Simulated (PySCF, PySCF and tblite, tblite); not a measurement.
# C₆H₁₀FN: a scan of pyramidal angle, part 4 of 4

PySCF and tblite. Atoms count from 0. The steps go on from the part before.

## Step 17: Couplings, coordinate held at -27.4: B3LYP/pcJ-1+6-31G*

The job: settings as JSON, then the geometry in Å.

```
{"job": {"kind": "j", "xc": "B3LYP", "basis": {"default": "6-31G*", "H": "pcJ-1", "F": "pcJ-1", "N": "pcJ-1"}, "nuclei": ["H", "F", "N"], "every": 2, "pop": false}, "charge": 0, "multiplicity": 1}
F     -0.626209     1.433274     1.716910
C     -0.256412     0.792712     0.553578
C      0.929731     1.438117    -0.168746
C      1.641178     0.075386    -0.184768
C      0.535935    -0.522144     0.706978
C     -0.332771    -1.591381     0.057492
N     -1.120060    -0.823927    -0.883384
C     -1.483387     0.439774    -0.285101
H      1.422168     2.180192     0.455568
H      0.699107     1.870325    -1.139008
H      2.637352     0.067967     0.250010
H      1.668196    -0.379971    -1.170704
H      0.845494    -0.768628     1.719039
H     -0.940622    -2.099064     0.826941
H      0.252536    -2.342569    -0.476561
H     -1.860018    -1.318084    -1.359867
H     -1.691731     1.178530    -1.061571
H     -2.353821     0.383317     0.391520
```

Standard output:

```text
coarse grid: 14864 points
cycle   1  E = -389.1841035390  dE =  1.135e+00  |g| = 6.214e-01  |ddm| = 3.637e+00
cycle   2  E = -389.1392402593  dE =  4.486e-02  |g| = 8.301e-01  |ddm| = 1.120e+00
cycle   3  E = -389.2619522139  dE = -1.227e-01  |g| = 6.241e-02  |ddm| = 6.185e-01
cycle   4  E = -389.2624203251  dE = -4.681e-04  |g| = 3.763e-02  |ddm| = 7.266e-02
cycle   5  E = -389.2627202291  dE = -2.999e-04  |g| = 6.387e-03  |ddm| = 3.593e-02
cycle   6  E = -389.2627273468  dE = -7.118e-06  |g| = 2.783e-03  |ddm| = 7.923e-03
final grid: 143568 points
cycle   7  E = -389.2334409168  dE = -8.497e-05  |g| = 1.165e-02  |ddm| = 3.824e-02
cycle   8  E = -389.2334030582  dE =  3.786e-05  |g| = 1.843e-02  |ddm| = 2.392e-02
cycle   9  E = -389.2334691965  dE = -6.614e-05  |g| = 1.096e-03  |ddm| = 1.471e-02
cycle  10  E = -389.2334694002  dE = -2.037e-07  |g| = 4.001e-04  |ddm| = 1.122e-03
cycle  11  E = -389.2334694282  dE = -2.803e-08  |g| = 7.235e-05  |ddm| = 3.571e-04
cycle  12  E = -389.2334694292  dE = -9.801e-10  |g| = 2.364e-05  |ddm| = 9.136e-05
converged SCF energy = -389.2334694292

Indirect spin-spin couplings (Hz)
  i      j    bonds     total        FC       PSO       DSO        SD
  0 F    6 N    3      0.743    -0.123     0.713     0.113     0.040
  0 F    8 H    3     22.381    21.355     1.172     0.529    -0.674
  0 F    9 H    3      9.087     8.730     1.602    -1.263     0.017
  0 F   10 H    4      1.433     2.266     0.400    -0.945    -0.288
  0 F   11 H    4      3.271     4.496     0.423    -1.696     0.047
  0 F   12 H    3     16.886    15.544     1.079     0.401    -0.137
  0 F   14 H    4      0.802     1.274     1.018    -1.533     0.043
  0 F   15 H    4      1.414     1.732     1.270    -1.641     0.053
  0 F   16 H    3      1.149     0.986     1.050    -0.819    -0.068
  0 F   17 H    3     23.349    23.252     0.115     0.789    -0.807
  6 N    8 H    4      0.260     0.209    -0.106     0.148     0.009
  6 N   12 H    3     -5.776    -5.823    -0.128     0.172     0.004
  6 N   13 H    2      0.346     0.349    -0.086     0.065     0.018
  6 N   14 H    2     -4.513    -4.500    -0.047     0.021     0.013
  6 N   15 H    1    -80.325   -76.882    -2.740    -0.414    -0.289
  6 N   16 H    2     -5.630    -5.631    -0.037     0.017     0.021
  6 N   17 H    2     -0.184    -0.172    -0.091     0.058     0.022
  8 H    9 H    2    -13.870   -13.471     1.720    -2.119         -
  8 H   10 H    3     13.351    13.209    -0.111     0.253         -
  8 H   11 H    3      7.739     8.489     1.509    -2.260         -
  8 H   12 H    4      1.030     1.241     0.348    -0.559         -
  8 H   13 H    5     -0.288     0.146     1.097    -1.531         -
  8 H   14 H    5     -0.365     0.082     1.057    -1.504         -
  8 H   15 H    5     -0.437    -0.069     1.513    -1.881         -
  8 H   17 H    4      1.629     2.095     1.136    -1.603         -
  9 H   10 H    3      4.209     4.849     1.298    -1.938         -
  9 H   11 H    3     10.930    10.769    -0.220     0.381         -
  9 H   12 H    4     -2.160    -1.415     1.494    -2.239         -
  9 H   13 H    5     -0.418     0.018     1.149    -1.585         -
  9 H   14 H    5     -0.249     0.022     0.654    -0.925         -
  9 H   17 H    4      0.418     0.818     0.890    -1.290         -
 10 H   11 H    2    -12.579   -12.158     1.807    -2.229         -
 10 H   12 H    3     11.115    10.947    -0.166     0.334         -
 10 H   13 H    4     -0.607    -0.173     1.004    -1.438         -
 10 H   14 H    4     -0.554    -0.350     0.332    -0.536         -
 10 H   15 H    5     -0.424    -0.080     1.468    -1.812         -
 10 H   16 H    5     -0.459    -0.003     1.053    -1.509         -
 10 H   17 H    5     -0.723    -0.239     1.228    -1.712         -
 11 H   12 H    3      5.466     6.165     1.450    -2.149         -
 11 H   13 H    4     -0.698    -0.246     1.040    -1.491         -
 11 H   17 H    5     -0.514    -0.099     1.122    -1.538         -
 12 H   13 H    3      6.494     6.339    -0.373     0.528         -
 12 H   14 H    3      0.078     0.461     0.694    -1.077         -
 12 H   15 H    4      1.786     2.171     1.856    -2.240         -
 12 H   16 H    4     -1.063    -0.418     1.460    -2.106         -
 12 H   17 H    4     -0.266     0.039     0.625    -0.929         -
 13 H   14 H    2     -8.750    -8.310     1.531    -1.970         -
 13 H   15 H    3      2.616     2.699     0.661    -0.744         -
 13 H   16 H    4     -0.958    -0.447     1.426    -1.937         -
 13 H   17 H    4      0.535     0.408    -0.512     0.638         -
 14 H   15 H    3      0.256     0.333     0.914    -0.991         -
 14 H   16 H    4     -0.986    -0.594     1.452    -1.844         -
 14 H   17 H    4     -0.874    -0.377     1.402    -1.899         -
 15 H   16 H    3     -0.079     0.005     0.922    -1.005         -
 15 H   17 H    3      3.739     3.798     0.559    -0.619         -
 16 H   17 H    2     -9.112    -8.714     1.353    -1.751         -
```

It took 41 s on 1 thread of Intel Xeon 6975P-C, shared host; peak memory 1 GiB.

Key values: HOMO -6.02 eV, LUMO 1.15 eV; dipole 1.60 D.

## Step 18: Couplings, coordinate held at 28: B3LYP/pcJ-1+6-31G*

The job: settings as JSON, then the geometry in Å.

```
{"job": {"kind": "j", "xc": "B3LYP", "basis": {"default": "6-31G*", "H": "pcJ-1", "F": "pcJ-1", "N": "pcJ-1"}, "nuclei": ["H", "F", "N"], "every": 2, "pop": false}, "charge": 0, "multiplicity": 1}
F     -0.556303     1.480372     1.730001
C     -0.263318     0.790261     0.574847
C      0.886505     1.394184    -0.241000
C      1.612653     0.038239    -0.201208
C      0.521423    -0.530286     0.728177
C     -0.395325    -1.596978     0.110893
N     -1.286021    -0.878621    -0.775393
C     -1.548959     0.410529    -0.183527
H      1.401075     2.183092     0.302646
H      0.607394     1.760214    -1.227380
H      2.608517     0.068866     0.234088
H      1.662203    -0.463555    -1.165977
H      0.853387    -0.771780     1.734123
H     -0.995859    -2.063691     0.899534
H      0.152721    -2.373379    -0.420998
H     -1.053063    -0.885281    -1.755521
H     -1.841384     1.149489    -0.927836
H     -2.353441     0.311135     0.554730
```

Standard output:

```text
coarse grid: 14864 points
cycle   1  E = -389.1814490203  dE =  1.116e+00  |g| = 6.200e-01  |ddm| = 3.633e+00
cycle   2  E = -389.1398648093  dE =  4.158e-02  |g| = 8.236e-01  |ddm| = 1.133e+00
cycle   3  E = -389.2590077898  dE = -1.191e-01  |g| = 7.185e-02  |ddm| = 6.082e-01
cycle   4  E = -389.2597069268  dE = -6.991e-04  |g| = 3.949e-02  |ddm| = 8.519e-02
cycle   5  E = -389.2600392078  dE = -3.323e-04  |g| = 7.066e-03  |ddm| = 3.934e-02
cycle   6  E = -389.2600485598  dE = -9.352e-06  |g| = 2.491e-03  |ddm| = 9.031e-03
final grid: 143568 points
cycle   7  E = -389.2313339609  dE = -8.603e-05  |g| = 1.064e-02  |ddm| = 3.283e-02
cycle   8  E = -389.2313047487  dE =  2.921e-05  |g| = 1.654e-02  |ddm| = 2.180e-02
cycle   9  E = -389.2313575976  dE = -5.285e-05  |g| = 1.068e-03  |ddm| = 1.312e-02
cycle  10  E = -389.2313577820  dE = -1.844e-07  |g| = 3.989e-04  |ddm| = 1.061e-03
cycle  11  E = -389.2313578105  dE = -2.850e-08  |g| = 6.024e-05  |ddm| = 3.380e-04
cycle  12  E = -389.2313578111  dE = -6.421e-10  |g| = 2.352e-05  |ddm| = 7.270e-05
converged SCF energy = -389.2313578111

Indirect spin-spin couplings (Hz)
  i      j    bonds     total        FC       PSO       DSO        SD
  0 F    6 N    3      0.429    -0.522     0.891     0.115    -0.055
  0 F    8 H    3     21.911    20.828     1.202     0.519    -0.639
  0 F    9 H    3     10.262     9.887     1.641    -1.291     0.024
  0 F   10 H    4      0.473     1.213     0.422    -0.865    -0.298
  0 F   11 H    4      3.782     4.893     0.543    -1.693     0.040
  0 F   12 H    3     15.355    14.091     0.982     0.379    -0.097
  0 F   13 H    4     -0.284    -0.511     0.837    -0.341    -0.268
  0 F   14 H    4      0.853     1.407     0.963    -1.529     0.012
  0 F   15 H    4      1.058     1.698     0.821    -1.726     0.265
  0 F   16 H    3     -0.436    -0.559     0.935    -0.737    -0.075
  0 F   17 H    3     15.524    15.375     0.209     0.732    -0.791
  6 N    9 H    4     -0.382    -0.420     0.040    -0.018     0.017
  6 N   10 H    4      0.195     0.132    -0.092     0.146     0.008
  6 N   12 H    3     -2.770    -2.893    -0.061     0.171     0.012
  6 N   13 H    2     -4.739    -4.747    -0.043     0.012     0.040
  6 N   14 H    2     -0.287    -0.190    -0.133     0.044    -0.009
  6 N   15 H    1    -82.954   -79.355    -2.814    -0.433    -0.352
  6 N   16 H    2     -0.443    -0.368    -0.116     0.043    -0.002
  6 N   17 H    2     -4.079    -4.073    -0.056     0.007     0.043
  8 H    9 H    2    -14.470   -14.090     1.696    -2.075         -
  8 H   10 H    3     13.831    13.676    -0.135     0.290         -
  8 H   11 H    3      7.110     7.843     1.462    -2.194         -
  8 H   12 H    4      1.260     1.518     0.451    -0.710         -
  8 H   13 H    5     -0.394     0.052     1.121    -1.566         -
  8 H   14 H    5     -0.406     0.045     1.058    -1.508         -
  8 H   15 H    5     -0.342     0.075     0.908    -1.324         -
  8 H   17 H    4      1.911     2.383     1.151    -1.622         -
  9 H   10 H    3      4.984     5.643     1.325    -1.984         -
  9 H   11 H    3     10.825    10.673    -0.192     0.344         -
  9 H   12 H    4     -2.188    -1.435     1.488    -2.241         -
  9 H   13 H    5     -0.356     0.082     1.133    -1.572         -
  9 H   14 H    5     -0.205     0.055     0.601    -0.862         -
  9 H   15 H    5      0.158    -0.006    -0.813     0.977         -
  9 H   17 H    4      0.644     1.066     0.935    -1.357         -
 10 H   11 H    2    -13.241   -12.852     1.782    -2.172         -
 10 H   12 H    3     11.083    10.909    -0.182     0.356         -
 10 H   13 H    4     -0.194     0.246     1.019    -1.458         -
 10 H   14 H    4     -0.434    -0.209     0.395    -0.620         -
 10 H   16 H    5     -0.454     0.005     1.063    -1.521         -
 10 H   17 H    5     -0.677    -0.200     1.205    -1.682         -
 11 H   12 H    3      4.992     5.669     1.401    -2.078         -
 11 H   13 H    4     -0.395     0.061     1.023    -1.478         -
 11 H   15 H    5      0.436     0.096    -1.358     1.698         -
 11 H   17 H    5     -0.467    -0.041     1.113    -1.539         -
 12 H   13 H    3      5.960     5.796    -0.355     0.519         -
 12 H   14 H    3      0.074     0.449     0.688    -1.063         -
 12 H   15 H    4     -0.652    -0.119     1.700    -2.233         -
 12 H   16 H    4     -1.104    -0.464     1.445    -2.085         -
 12 H   17 H    4     -0.592    -0.328     0.542    -0.807         -
 13 H   14 H    2    -13.159   -12.679     1.547    -2.028         -
 13 H   15 H    3     10.828    11.204     2.801    -3.177         -
 13 H   16 H    4     -1.153    -0.634     1.422    -1.941         -
 14 H   15 H    3      7.692     7.576    -0.001     0.117         -
 14 H   16 H    4      0.266     0.681     1.476    -1.892         -
 14 H   17 H    4     -1.144    -0.634     1.400    -1.909         -
 15 H   16 H    3      8.026     7.913    -0.059     0.172         -
 15 H   17 H    3     10.917    11.279     2.739    -3.101         -
 16 H   17 H    2    -13.340   -12.901     1.375    -1.814         -
```

Run time: 40 s. Hardware: 1 thread of Intel Xeon 6975P-C, shared host; peak memory 1 GiB.

This run: HOMO -5.99 eV, LUMO 1.03 eV; dipole 2.20 D.

## Step 19: The scan in numbers

The job: settings as JSON, then the geometry in Å.

```
{"job": {"smiles": "F[C@@]12CC[C@@H]1CNC2", "charge": 0, "mult": 1, "motion": "pyramidal angle", "what": "nitrogen in a ring", "atoms": [6], "drives": [{"terms": [["t", [15, 5, 7, 6], 0.3333333333333333], ["t", [5, 7, 15, 6], 0.3333333333333333], ["t", [7, 15, 5, 6], 0.3333333333333333]], "values": [-1.3, -1, -0.7, -0.35, 0, 0.35, 0.7, 1, 1.3], "scaled": true}], "study": "scan", "seed": 228, "jobs": [{"kind": "nmr", "xc": "PBE0", "basis": "pcSseg-1", "solvent": "chloroform", "every": 1}, {"kind": "j", "xc": "B3LYP", "basis": {"default": "6-31G*", "H": "pcJ-1", "F": "pcJ-1", "N": "pcJ-1"}, "nuclei": ["H", "F", "N"], "every": 2}], "xc": "PBE0", "basis": "pcSseg-1", "kind": "scan"}, "charge": 0, "multiplicity": 1}
F     -0.554483     1.482851     1.724939
C     -0.270990     0.784255     0.572690
C      0.869229     1.382052    -0.261139
C      1.596924     0.026615    -0.217949
C      0.513743    -0.534985     0.725286
C     -0.413988    -1.595083     0.120768
N     -1.297612    -0.889488    -0.802260
C     -1.559144     0.394222    -0.169776
H      1.389125     2.174451     0.271740
H      0.579168     1.743212    -1.246352
H      2.595325     0.062618     0.210240
H      1.644450    -0.484196    -1.178564
H      0.854425    -0.776840     1.728334
H     -1.034712    -2.034165     0.907292
H      0.122403    -2.392939    -0.391656
H     -0.812604    -0.737036    -1.681969
H     -1.878983     1.138854    -0.897526
H     -2.351035     0.261918     0.574246
```

Standard output:

```text
coordinate    xTB      DFT (kcal/mol)
   -44.20    4.006    2.862
   -36.80    0.658    0.220
   -27.40    1.098    0.835
   -14.50    4.066    3.567
    -0.40    6.271    5.660
    14.20    5.439    5.050
    28.00    1.803    1.855
    37.60    0.000    0.000
    45.00    2.203    1.931
```

Shieldings (ppm) of atoms that vary much, hydrogens weighed ten times:

| coordinate (°) | DFT energy (kcal/mol) | N6 | H15 | F0 | H17 | H13 |
| --- | --- | --- | --- | --- | --- | --- |
| -44.2 | 2.86 | 215.7 | 30.10 | 350.0 | 28.67 | 28.55 |
| -36.8 | 0.22 | 218.4 | 30.65 | 348.0 | 28.56 | 28.45 |
| -27.4 | 0.83 | 226.5 | 31.03 | 346.0 | 28.41 | 28.29 |
| -14.5 | 3.57 | 238.9 | 31.28 | 343.9 | 28.23 | 28.09 |
| -0.4 | 5.66 | 247.4 | 31.09 | 344.2 | 28.17 | 28.00 |
| 14.2 | 5.05 | 245.3 | 30.22 | 347.8 | 28.33 | 28.12 |
| 28.0 | 1.85 | 232.0 | 29.62 | 351.6 | 28.58 | 28.37 |
| 37.6 | 0.00 | 219.7 | 29.66 | 352.6 | 28.75 | 28.55 |
| 45.0 | 1.93 | 213.1 | 29.92 | 353.1 | 28.85 | 28.66 |

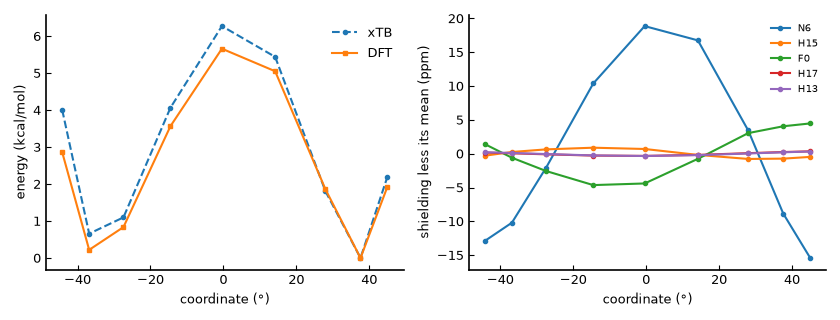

Energy and shieldings along the coordinate.

Couplings (Hz) that vary most among those listed at every point:

| coordinate (°) | N6–H15 | H15–H17 | H13–H15 | H15–H16 | F0–H17 | H14–H15 |
| --- | --- | --- | --- | --- | --- | --- |
| -44.2 | -56.0 | 8.8 | 7.0 | 0.1 | 19.9 | 0.1 |
| -27.4 | -80.3 | 3.7 | 2.6 | -0.1 | 23.3 | 0.3 |
| -0.4 | -104.4 | -1.9 | -1.6 | 3.1 | 22.3 | 3.6 |
| 28.0 | -83.0 | 10.9 | 10.8 | 8.0 | 15.5 | 7.7 |
| 45.0 | -53.6 | 14.8 | 14.2 | 5.8 | 16.9 | 5.2 |

## Step 20: What came out

What follows sums up all 4 parts.

| quantity | value |
| --- | --- |
| energy range along the scan | DFT 5.66, xTB 6.27 kcal/mol |
| range of σ(N6) | 213.1 to 247.4 ppm |

The coupling N6–H15 swings from -104.4 to -53.6 Hz along the coordinate. The DFT energy changes by 5.66 kcal/mol over the points computed, against kT of 0.59 kcal/mol at 298 K.
